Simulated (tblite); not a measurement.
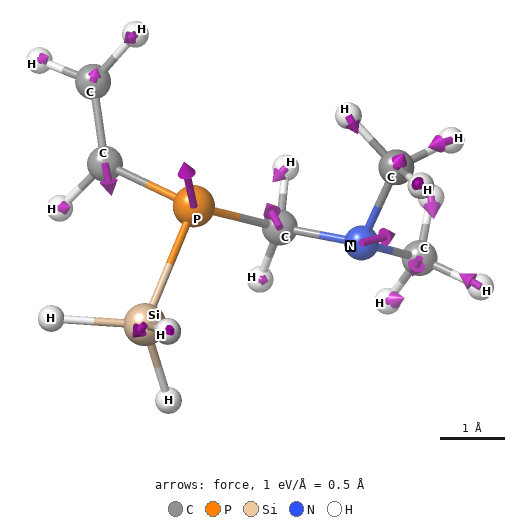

Starting geometry of C5H14NPSi with the computed forces as purple arrows. A ball-and-stick model, seen at a tilt.

All numbers below come from GFN2-xTB geometry optimisation, gas phase in tblite 0.8.0. 

Is this structure relaxed? If not, where do the atoms go?

Answer. It isn't relaxed: the largest force vector, on the P atom, is 1.84 eV/Å. The final displacements have little in common with the starting forces (cosine between the two patterns 0.11). The energy falls by 0.927 eV in 233 geometry steps. An H atom moves most after the best rigid fit: 2.51 Å. By element the largest moves are H 2.51 Å, C 1.24 Å, Si 1.10 Å, P 1.03 Å, N 0.31 Å. Among the contacts that change: N–Si 3.940 → 2.793 Å, C–P 1.854 → 1.810 Å, P–Si 2.214 → 2.251 Å, C–H 1.134 → 1.104 Å. Bond angles that change, for instance: Si–P–C 112.0° → 91.7°, C–N–C 104.6° → 112.5°, P–C–N 114.1° → 106.8°. Among other motions, groups turn about C–P by about 90°, C–N by about 45°, C–P by about 40°.
